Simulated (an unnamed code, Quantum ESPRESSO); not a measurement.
# Thickness dependence of honeycomb InSb, part 4 of 8

Aim: screening, gap and ionisation potential of honeycomb InSb against the number of layers.

Quantum ESPRESSO 7.5; plane-wave DFT, PBEsol, GBRV ultrasoft pseudopotentials; geometry by the unnamed code with PAW datasets.

So far. Step 6 (Electrostatic potential, 1 layer): The slope in the vacuum is 0.100 eV/Å for an applied 0.10 V/Å, as it should be. Step 7 (Band structure, 1 layer: no field): Along this path the valence top lies at Γ and the conduction bottom at Γ. The valence levels at Γ and K lie only 0.04 eV apart, so strain, functional or spin-orbit coupling can change their order.

## Step 9: Relaxation with the unnamed code, 2 layers

Level of this step: plane-wave DFT, PBE-D3(BJ), unnamed-code PAW (unnamed code).

System of this step: honeycomb InSb, 2 layers, AA' stacking. The cell holds 4 atoms: 2 Sb and 2 In. Cell: a = 4.650 Å, b = 4.650 Å, c = 21.800 Å, α = 90.0°, β = 90.0°, γ = 120.0°. It derives from InSb. Vacuum lies along c.

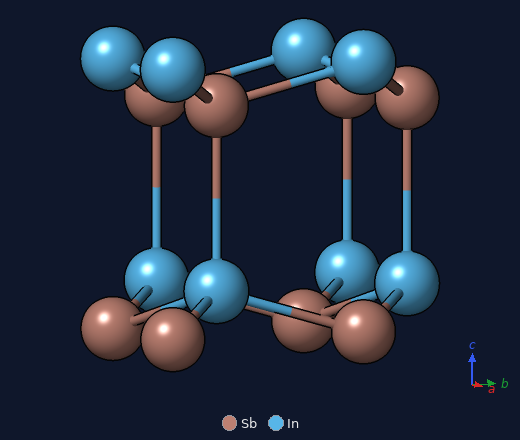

The cell of this step (antimony pink, indium blue). 2×2×1 cells are drawn.

File input.yaml:

```yaml
crystal:
  lattice:
    - [4.65, 0.0, 0.0]
    - [-2.325, 4.0270181276, 0.0]
    - [0.0, 0.0, 21.8]
  atoms:
    - { symbol: Sb, position: [0.6666666667, 0.3333333333, 0.3899082569] }
    - { symbol: In, position: [0.3333333333, 0.6666666667, 0.4243119266] }
    - { symbol: Sb, position: [0.3333333333, 0.6666666667, 0.5756880734] }
    - { symbol: In, position: [0.6666666667, 0.3333333333, 0.6100917431] }
kpoints:
  mp_grid: { grid: [6, 6, 1] }
hamiltonian:
  xc: pbe
  dispersion: d3bj
scf:
  occupations: { method: fermi_dirac, width: 0.05 }
  convergence: { dr2_threshold: 1.0e-08 }
efield:
  axis: 3
  dipole_correction: true
  ramp_position: 0.97
  ramp_width: 0.04
relax:
  f_tol: 0.01
  cell: { fix: [c, alpha, beta] }
output:
  write_potential: true
  write_density: true
  volumetric_format: npy
```

On the command line:

```sh
> dft run input.yaml --threads 4 --pin off --max-ram 8192MiB --backend cpu --events-out ev --progress --plain --runs-dir out
```

Numbers of over 12 decimals in the logs are rounded to 6 here.

The log of the run:

```text
[...]
Crystal: 4 atoms, lattice volume = 408.219 Å³
Basis set: ecut = 420 eV, 8011 PW (Γ), exchange–correlation on 64×64×300 points (8 copies of the dense FFT grid, shifted against one another)
Bands: 34, of which v1, the nominal top of the filled ones, is band 28 counted from 1 (27 counted from 0)
Symmetry: 6 space group operations
[...]
k-points: 7 of 36 (time reversal used)
[...]
SCF iter   1: F=—  HF=-24164.710619 eV  |F-HF|=—  |Δ(HF+E_count)|=         —  Δρ=2.45e-3  dr2=4.16e-1  ethr=1.77e-3  p=0.109 e·Å  D=4.82e-2 V/Å  ΔV_dip=-1.05 eV  dr2_dipole=1.73e-1  V_vac-E_F(+/−)=3.99/5.04 eV  ⟨swp⟩=8.3  Hψ=1135  notcnv=0
[...]
SCF iter  12: F=-24164.657971 eV  HF=-24164.657971 eV  |F-HF|=4.42e-9  |Δ(HF+E_count)|=   1.08e-8  Δρ=5.74e-7  dr2=3.55e-9  ethr=1.79e-11  p=0.173 e·Å  D=7.66e-2 V/Å  ΔV_dip=-1.67 eV  dr2_dipole=9.30e-10  V_vac-E_F(+/−)=3.51/5.18 eV  ⟨swp⟩=7.9  Hψ=1657  notcnv=0
SCF 1 converged in 12 iterations: F = -24164.657971 eV  dr2 = 3.55e-9
[...]
relax step   1: F+E_penalty+E_count = -24164.65797138 eV  Δ(F+E_penalty+E_count) = +0.000e0 eV  max|allowed force component| = 4.460e-1 eV/Å  Δτ_max = 0.0000 Å  P = +0.052 GPa  Ω = 408.219 Å³  fix = [c, alpha, beta]  reactions: c -0.275 GPa  (12 SCF iters, accepted)
Crystal: 4 atoms, lattice volume = 409.288 Å³
[...]
SCF iter   9: F=-24164.716718 eV  HF=-24164.716718 eV  |F-HF|=4.95e-9  |Δ(HF+E_count)|=   2.03e-8  Δρ=3.57e-7  dr2=6.97e-10  ethr=1.79e-11  p=0.179 e·Å  D=7.92e-2 V/Å  ΔV_dip=-1.73 eV  dr2_dipole=7.58e-11  V_vac-E_F(+/−)=3.41/5.14 eV  ⟨swp⟩=8.9  Hψ=1548  notcnv=0
SCF 2 converged in 9 iterations: F = -24164.716718 eV  dr2 = 6.97e-10
relax step   2: F+E_penalty+E_count = -24164.71671821 eV  Δ(F+E_penalty+E_count) = -5.875e-2 eV  max|allowed force component| = 8.928e-2 eV/Å  Δτ_max = 0.1942 Å  P = +0.004 GPa  Ω = 409.288 Å³  energy of the carried Pulay correction = -7.294e-5 eV  fix = [c, alpha, beta]  reactions: c +0.006 GPa  (9 SCF iters, accepted)
Crystal: 4 atoms, lattice volume = 410.890 Å³
[...]
SCF iter   7: F=-24164.719794 eV  HF=-24164.719794 eV  |F-HF|=2.66e-9  |Δ(HF+E_count)|=   1.79e-8  Δρ=6.39e-7  dr2=3.53e-9  ethr=1.79e-11  p=0.179 e·Å  D=7.89e-2 V/Å  ΔV_dip=-1.72 eV  dr2_dipole=7.73e-10  V_vac-E_F(+/−)=3.44/5.16 eV  ⟨swp⟩=9.6  Hψ=1570  notcnv=0
SCF 3 converged in 7 iterations: F = -24164.719794 eV  dr2 = 3.53e-9
relax step   3: F+E_penalty+E_count = -24164.71979361 eV  Δ(F+E_penalty+E_count) = -3.075e-3 eV  max|allowed force component| = 3.462e-2 eV/Å  Δτ_max = 0.0256 Å  P = +0.028 GPa  Ω = 410.890 Å³  energy of the carried Pulay correction = -1.818e-4 eV  fix = [c, alpha, beta]  reactions: c -0.039 GPa  (7 SCF iters, accepted)
[...]
relax step   4: F+E_penalty+E_count = -24164.72032373 eV  Δ(F+E_penalty+E_count) = -5.301e-4 eV  max|allowed force component| = 1.759e-2 eV/Å  Δτ_max = 0.0391 Å  P = +0.031 GPa  Ω = 413.041 Å³  energy of the carried Pulay correction = -3.274e-4 eV  fix = [c, alpha, beta]  reactions: c +0.022 GPa  (7 SCF iters, accepted)
[...]
relax step   5: F+E_penalty+E_count = -24164.72048190 eV  Δ(F+E_penalty+E_count) = -1.582e-4 eV  max|allowed force component| = 4.557e-3 eV/Å  Δτ_max = 0.0109 Å  P = -0.006 GPa  Ω = 413.328 Å³  energy of the carried Pulay correction = -3.467e-4 eV  fix = [c, alpha, beta]  reactions: c -0.007 GPa  (6 SCF iters, accepted)
[...]
SCF iter   3: F=-24164.720815 eV  HF=-24164.720814 eV  |F-HF|=2.62e-7  |Δ(HF+E_count)|=   2.87e-7  Δρ=9.15e-7  dr2=3.17e-9  ethr=1.79e-11  p=0.180 e·Å  D=7.87e-2 V/Å  ΔV_dip=-1.72 eV  dr2_dipole=1.81e-10  V_vac-E_F(+/−)=3.45/5.16 eV  ⟨swp⟩=10.7  Hψ=1916  notcnv=0
SCF 6 converged in 3 iterations: F = -24164.720815 eV  dr2 = 3.17e-9
relax step   6: F+E_penalty+E_count = -24164.72081459 eV  Δ(F+E_penalty+E_count) = -3.327e-4 eV  max|allowed force component| = 4.514e-3 eV/Å  Δτ_max = 0.0000 Å  P = -0.006 GPa  Ω = 413.328 Å³  fix = [c, alpha, beta]  reactions: c -0.008 GPa  stress off target by 5.23e-3 GPa on what of the cell is left free  SCF on the basis re-selected at this cell (its energy is not comparable with the rows above)  (3 SCF iters)
[...]
SCF converged after 3 iterations
Free energy (F): -24164.720815 eV
[...]
Internal energy: -24164.713864 eV  (E = F + TS)
E sigma→0 (E₀):  -24164.717339 eV
Entropy (-TS):   -0.006951 eV (-1.738 meV/atom)
Fermi energy:    -0.455992 eV
Dipole field:    D = 0.078686 V/Å  (p = 0.179735 e·Å, saw-weighted, corrected)
Work function:   Φ+ = 3.4485 eV   Φ− = 5.1639 eV
[...]
--- Forces (eV/Å), atoms counted from 1 ---
  atom   1  Sb     0.00000000     0.00000000     0.00378515
  atom   2  In     0.00000000    -0.00000000    -0.00044185
  atom   3  Sb     0.00000000    -0.00000000    -0.00451202
  atom   4  In     0.00000000     0.00000000     0.00117630
  max |Σ_I F_I| component: 7.58e-6 eV/Å
--- Stress (GPa, compression-positive) ---
       -0.005226       0.000000       0.000000
        0.000000      -0.005226       0.000000
        0.000000       0.000000      -0.007873
  P = ⅓ Tr σ = -0.0061 GPa (-0.061 kbar)
--- Band table (eV; the first three rows and the last of 7) ---
  k-point 0: bands = [... 24 lower, -1.7367, -1.7367, -0.7192, -0.4323, -0.4323, 0.2724, 1.4220, 2.4265, ... 2 higher]
  k-point 1: bands = [... 24 lower, -2.3865, -2.1020, -1.1176, -0.7850, 0.2903, 0.9056, 1.8270, 2.4174, ... 2 higher]
  k-point 2: bands = [... 24 lower, -2.8560, -2.6504, -1.3158, -0.8705, -0.1150, 0.7628, 1.6637, 2.9983, ... 2 higher]
  k-point 6: bands = [... 24 lower, -4.0486, -2.7123, -2.2161, -0.9794, 0.2518, 1.9865, 2.7019, 3.4040, ... 2 higher]
--- Relaxed structure (5 steps of the walk, 5 accepted, 1 SCFs on fresh bases) ---
[...]
cell:  # Å, volume = 413.3278 Å³
    - [4.679007, 0, 0]
    - [-2.339504, 4.052139, 0]
    - [0, 0, 21.8]
  atoms:
    - { symbol: Sb, position: [0.666667, 0.333333, 0.392519] }
    - { symbol: In, position: [0.333333, 0.666667, 0.432903] }
    - { symbol: Sb, position: [0.333333, 0.666667, 0.572031] }
    - { symbol: In, position: [0.666667, 0.333333, 0.602547] }
```

The job ended after 12 s (4 threads of Arm Neoverse V2, shared host; peak memory 0.71 GiB).

Step by step:

```
step  energy less that of the first step (eV)  largest force component (eV/Å)  pressure (GPa)  volume (Å³)
   1                                   0.0000                          0.4460            0.05       408.22
   2                                  -0.0587                          0.0893            0.00       409.29
   3                                  -0.0618                          0.0346            0.03       410.89
   4                                  -0.0624                          0.0176            0.03       413.04
   5                                  -0.0625                          0.0046           -0.01       413.33
  6*                                  -0.0628                          0.0045           -0.01       413.33
```

Relaxation steps marked * repeat the geometry before them on a plane-wave basis chosen anew for their cell, so energy and pressure can jump there.

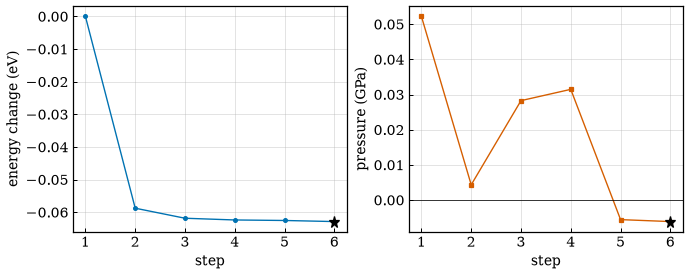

Energy and pressure along the relaxation. Stars mark steps on a basis chosen anew.

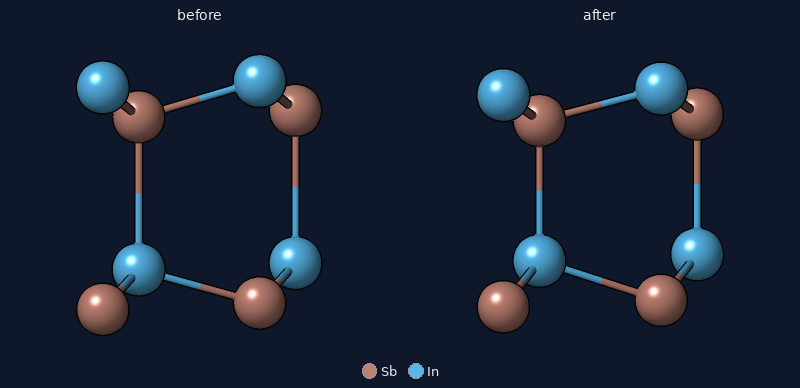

Before and after, at one scale.

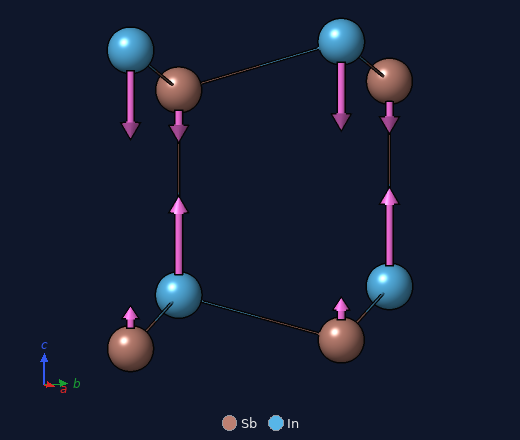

Displacements in the relaxation, exaggerated, measured against the changing cell; the longest in the cell stands for 0.19 Å. 1×2×1 cells are drawn.

```
cell as run  before  after  change
      a (Å)   4.650  4.679  +0.6 %
      b (Å)   4.650  4.679  +0.6 %
```

The atoms that moved most (Å, along periodic axes as changes of fractional coordinates times the final cell, across vacuum about the mean position):

```
atom     dx     dy      dz  length
 In2  0.000  0.000   0.187   0.187
 In4  0.000  0.000  -0.164   0.164
 Sb3  0.000  0.000  -0.080   0.080
 Sb1  0.000  0.000   0.057   0.057
```

Final coordinates:

```xyz
4
Lattice="4.6790 0.0000 0.0000 -2.3395 4.0521 0.0000 0.0000 0.0000 21.8000" Properties=species:S:1:pos:R:3
Sb    2.3395    1.3507    8.5569
In    0.0000    2.7014    9.4373
Sb    0.0000    2.7014   12.4703
In    2.3395    1.3507   13.1355
```

This step gave:

* free energy: -24164.7208 eV
* energy at zero smearing: -24164.7173 eV
* smearing term TS: 0.006951 eV
* Fermi energy: -0.4560 eV
* work function of the upper face: 3.449 eV
* work function of the lower face: 5.164 eV
* dipole along the normal: 0.1797 e·Å

## Step 10: SCF with pw.x, 2 layers: no field

Level of this step: plane-wave DFT, PBEsol, GBRV ultrasoft pseudopotentials (Quantum ESPRESSO 7.5).

File n2.f0.in:

```
&control
  prefix = 'n2.f0'
  outdir = './out'
  pseudo_dir = './pseudo'
  calculation = 'scf'
  tprnfor = .true.
  tefield = .true.
  dipfield = .true.
/
&system
  ibrav = 0
  nat = 4
  ntyp = 2
  ecutwfc = 40
  ecutrho = 200
  occupations = 'smearing'
  smearing = 'fd'
  degauss = 0.004
  edir = 3
  emaxpos = 0.97
  eopreg = 0.04
  eamp = 0.0
  nbnd = 32
/
&electrons
  conv_thr = 1e-09
  mixing_beta = 0.4
  electron_maxstep = 120
  mixing_mode = 'plain'
/
ATOMIC_SPECIES
  Sb  121.7600  sb_pbesol_v1.4.uspp.F.UPF
  In  114.8180  in_pbesol_v1.4.uspp.F.UPF
CELL_PARAMETERS angstrom
  4.67900729856369 0.00000000000000 0.00000000000000
  -2.33950364928185 4.05213918504896 0.00000000000000
  0.00000000000000 0.00000000000000 21.80000000000000
ATOMIC_POSITIONS crystal
  Sb  0.666666666667 0.333333333333 0.392518513644
  In  0.333333333333 0.666666666667 0.432903308130
  Sb  0.333333333333 0.666666666667 0.572030953345
  In  0.666666666667 0.333333333333 0.602547224881
K_POINTS automatic
  6 6 1 0 0 0
```

On the command line:

```sh
> OMP_NUM_THREADS=1 mpirun -n 4 pw.x -nk 2 -in n2.f0.in > n2.f0.out
```

The log of the run:

```text
[banner, memory and clock lines left out]
Program PWSCF v.7.5 starts
[...]
number of electrons       =        56.00
     number of Kohn-Sham states=           32
     kinetic-energy cutoff     =      40.0000  Ry
     charge density cutoff     =     200.0000  Ry
[...]
number of k points=    20  Fermi-Dirac smearing, width (Ry)=  0.0040
[...]
Dense  grid:   133181 G-vectors     FFT dimensions: (  40,  40, 192)
[...]
negative rho (up, down):  9.001E-04 0.000E+00
[...]
Starting wfcs are   36 randomized atomic wfcs
[...]
negative rho (up, down):  3.863E-05 0.000E+00
[...]
estimated scf accuracy    <      31.45953640 Ry
[...]
estimated scf accuracy    <    1181.89626212 Ry
[...]
estimated scf accuracy    <      20.54714964 Ry
[...]
estimated scf accuracy    <       1.65018686 Ry
[...]
negative rho (up, down):  2.915E-02 0.000E+00
[...]
estimated scf accuracy    <       0.67528325 Ry
[...]
negative rho (up, down):  5.568E-02 0.000E+00
[...]
estimated scf accuracy    <       0.17284075 Ry
[...]
negative rho (up, down):  3.486E-02 0.000E+00
[...]
estimated scf accuracy    <       0.02419129 Ry
[...]
negative rho (up, down):  3.717E-02 0.000E+00
[...]
estimated scf accuracy    <       0.04227337 Ry
[...]
negative rho (up, down):  2.723E-02 0.000E+00
[...]
estimated scf accuracy    <       0.00709705 Ry
[...]
negative rho (up, down):  1.969E-02 0.000E+00
[...]
estimated scf accuracy    <       0.00447852 Ry
[...]
negative rho (up, down):  3.192E-03 0.000E+00
[...]
estimated scf accuracy    <       0.00172497 Ry
[...]
negative rho (up, down):  6.357E-04 0.000E+00
[...]
estimated scf accuracy    <       0.00060981 Ry
[...]
negative rho (up, down):  4.771E-04 0.000E+00
[...]
estimated scf accuracy    <       0.00001764 Ry
[...]
negative rho (up, down):  3.826E-04 0.000E+00
[...]
estimated scf accuracy    <       0.00000237 Ry
[...]
negative rho (up, down):  3.321E-04 0.000E+00
[...]
estimated scf accuracy    <       0.00000018 Ry
[...]
negative rho (up, down):  3.261E-04 0.000E+00
[...]
estimated scf accuracy    <          8.3E-09 Ry
[...]
negative rho (up, down):  3.266E-04 0.000E+00
[...]
Total length         39.5482 bohr
[...]
estimated scf accuracy    <          3.5E-09 Ry
[...]
negative rho (up, down):  3.259E-04 0.000E+00
[...]
Computed dipole along edir(3) :
        Dipole                0.3301 Ry au,          0.8390 Debye
        Dipole field          0.0015 Ry au,
        Potential amp.       -0.1176 Ry
        Total length         39.5482 bohr
[...]
the Fermi energy is    -0.5465 ev
!    total energy              =    -635.48295867 Ry
     estimated scf accuracy    <          1.6E-10 Ry
     smearing contrib. (-TS)   =      -0.00062937 Ry
     internal energy E=F+TS    =    -635.48232929 Ry
[...]
one-electron contribution =   -2189.61042454 Ry
     hartree contribution      =    1111.97881992 Ry
     xc contribution           =    -161.73365221 Ry
     ewald contribution        =     603.88243667 Ry
     electric field correction =       0.00049087 Ry
     convergence has been achieved in  18 iterations
     negative rho (up, down):  3.259E-04 0.000E+00
[...]
Total force =     0.006551     Total SCF correction =     0.000057
[...]
```

Numbers from this step:

* free energy: -8646.1861 eV
* energy at zero smearing: -8646.1818 eV
* Fermi energy: -0.5465 eV
* dipole along the normal: 0.1747 e·Å
* valence top, on the run's zero: -0.5165 eV
* conduction bottom, on the run's zero: -0.5165 eV
* gap by band count: 9.27e-8 eV

By band count these two levels touch or overlap: there is no gap, and they are no band edges.

## Step 11: Potential by pp.x, 2 layers

File n2.f0.pot.in:

```
&inputpp
  prefix = 'n2.f0'
  outdir = './out'
  filplot = 'n2.f0.pot.dat'
  plot_num = 11
/
```

On the command line:

```sh
> OMP_NUM_THREADS=1 mpirun -n 4 pp.x -in n2.f0.pot.in > n2.f0.pot.out
```

Numbers from this step:

| Item | Value |
| --- | --- |
| work function of the upper face | 3.562 eV |
| slope of the potential above | 1.67e-4 eV/Å |
| upper vacuum line continued to the top atoms, over the Fermi level | 3.561 eV |
| work function of the lower face | 5.229 eV |
| slope of the potential below | -6.50e-5 eV/Å |
| lower vacuum line continued to the bottom atoms, over the Fermi level | 5.228 eV |

## Step 12: Ground state, 2 layers: field 0.1 V/Å

n2.f1.in is the input of step 10 with these lines changed:

```diff
@@ -1,3 +1,3 @@
 &control
-  prefix = 'n2.f0'
+  prefix = 'n2.f1'
   outdir = './out'
@@ -21,3 +21,3 @@
   eopreg = 0.04
-  eamp = 0.0
+  eamp = 0.00194469
   nbnd = 32
@@ -29,2 +29,3 @@
   mixing_mode = 'plain'
+  startingpot = 'file'
 /
```

On the command line:

```sh
> cp -r out/n2.f0.save out/n2.f1.save
> OMP_NUM_THREADS=1 mpirun -n 4 pw.x -nk 2 -in n2.f1.in > n2.f1.out
```

The log of the run:

```text
[banner, memory and clock lines left out]
Program PWSCF v.7.5 starts
[...]
number of electrons       =        56.00
     number of Kohn-Sham states=           32
     kinetic-energy cutoff     =      40.0000  Ry
     charge density cutoff     =     200.0000  Ry
[...]
number of k points=    20  Fermi-Dirac smearing, width (Ry)=  0.0040
[...]
Dense  grid:   133181 G-vectors     FFT dimensions: (  40,  40, 192)
[...]
The initial density is read from file :
[...]
negative rho (up, down):  3.259E-04 0.000E+00
[...]
Starting wfcs are   36 randomized atomic wfcs
[...]
negative rho (up, down):  3.277E-04 0.000E+00
[...]
estimated scf accuracy    <       0.04912218 Ry
[...]
negative rho (up, down):  3.213E-04 0.000E+00
[...]
estimated scf accuracy    <       4.15583325 Ry
[...]
negative rho (up, down):  3.201E-04 0.000E+00
[...]
estimated scf accuracy    <       0.00922452 Ry
[...]
negative rho (up, down):  3.205E-04 0.000E+00
[...]
estimated scf accuracy    <       0.00445797 Ry
[...]
negative rho (up, down):  3.219E-04 0.000E+00
[...]
estimated scf accuracy    <       0.00208348 Ry
[...]
negative rho (up, down):  3.226E-04 0.000E+00
[...]
estimated scf accuracy    <       0.00077618 Ry
[...]
negative rho (up, down):  3.258E-04 0.000E+00
[...]
estimated scf accuracy    <       0.00054934 Ry
[...]
negative rho (up, down):  3.280E-04 0.000E+00
[...]
estimated scf accuracy    <       0.00006905 Ry
[...]
negative rho (up, down):  3.278E-04 0.000E+00
[...]
estimated scf accuracy    <       0.00000666 Ry
[...]
negative rho (up, down):  3.279E-04 0.000E+00
[...]
estimated scf accuracy    <       0.00000069 Ry
[...]
negative rho (up, down):  3.280E-04 0.000E+00
[...]
estimated scf accuracy    <       0.00000023 Ry
[...]
negative rho (up, down):  3.280E-04 0.000E+00
[...]
estimated scf accuracy    <          1.0E-09 Ry
[...]
negative rho (up, down):  3.280E-04 0.000E+00
[...]
Computed dipole along edir(3) :
        Dipole                0.4791 Ry au,          1.2178 Debye
        Dipole field          0.0022 Ry au,
        E field amplitude [Ha a.u.]:  1.9447E-03
        Potential amp.       -0.0169 Ry
        Total length         39.5482 bohr
[...]
the Fermi energy is    -0.5308 ev
!    total energy              =    -635.48453198 Ry
     estimated scf accuracy    <          9.8E-10 Ry
     smearing contrib. (-TS)   =      -0.00061069 Ry
     internal energy E=F+TS    =    -635.48392129 Ry
[...]
one-electron contribution =   -2189.62197728 Ry
     hartree contribution      =    1111.99113619 Ry
     xc contribution           =    -161.73468760 Ry
     ewald contribution        =     603.88243667 Ry
     electric field correction =      -0.00082927 Ry
     convergence has been achieved in  13 iterations
     negative rho (up, down):  3.280E-04 0.000E+00
[...]
Total force =     0.006375     Total SCF correction =     0.000199
[...]
```

This step gave:

* free energy: -8646.2075 eV
* energy at zero smearing: -8646.2034 eV
* Fermi energy: -0.5308 eV
* dipole along the normal: 0.2535 e·Å
* valence top, on the run's zero: -0.5035 eV
* conduction bottom, on the run's zero: -0.5035 eV
* gap by band count: 1.73e-7 eV

By band count these two levels touch or overlap: there is no gap, and they are no band edges.

## Step 13: Electrostatic potential, 2 layers

File n2.f1.pot.in:

```
&inputpp
  prefix = 'n2.f1'
  outdir = './out'
  filplot = 'n2.f1.pot.dat'
  plot_num = 11
/
```

On the command line:

```sh
> OMP_NUM_THREADS=1 mpirun -n 4 pp.x -in n2.f1.pot.in > n2.f1.pot.out
```

This step gave:

- slope of the potential above: 0.1001 eV/Å
- upper vacuum line continued to the top atoms, over the Fermi level: 3.407 eV
- slope of the potential below: 0.09992 eV/Å
- lower vacuum line continued to the bottom atoms, over the Fermi level: 5.369 eV

The slope in the vacuum is 0.100 eV/Å for an applied 0.10 V/Å, as it should be.

(Continued in part 5 of 8.)

[Logs are printed without paths, hosts, clocks, repeated set-up lines and the standing remarks that a program may print on its own settings, such as how far it seeks lower states.]

[Hosts, paths, dates, database ids (printed as entryN), source tags and the programs' standing remarks are cut or masked in the printed files.]

[Maps of the electrostatic potential energy from the unnamed code leave out the sawtooth potential of an applied field or a dipole correction, so their vacuum need not be flat; planar profiles and work functions include it.]
